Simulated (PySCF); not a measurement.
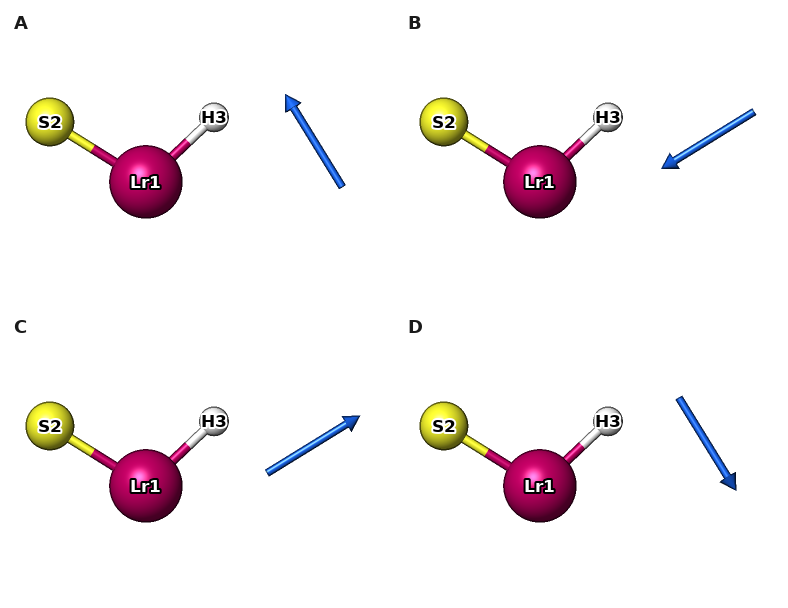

The same molecule four times, each with an arrow. The species is neutral and a spin singlet. The geometry was computed by an optimisation with PBE0/RSC97/def2-TZVP with core potentials. Level of theory: RKS-based PBE0, Lr Stuttgart RSC 1997 with ECP60, S def2-TZVP, H def2-TZVP; scalar-relativistic core potentials; density fitting (PySCF 2.14.0).

### Which arrow points along the dipole moment, from the negative to the positive end?

D. The dipole moment is 7.83 D; it points from the side of S2 to the side of Lr1 (the outermost atoms at the two ends).

The search tried a few shapes and spins; others may lie lower.

Timing: the PySCF run behind this (3 atoms in its input) took 59 s of wall time on 4 threads of Arm Neoverse V1. The host was shared with other jobs, which can slow a run.
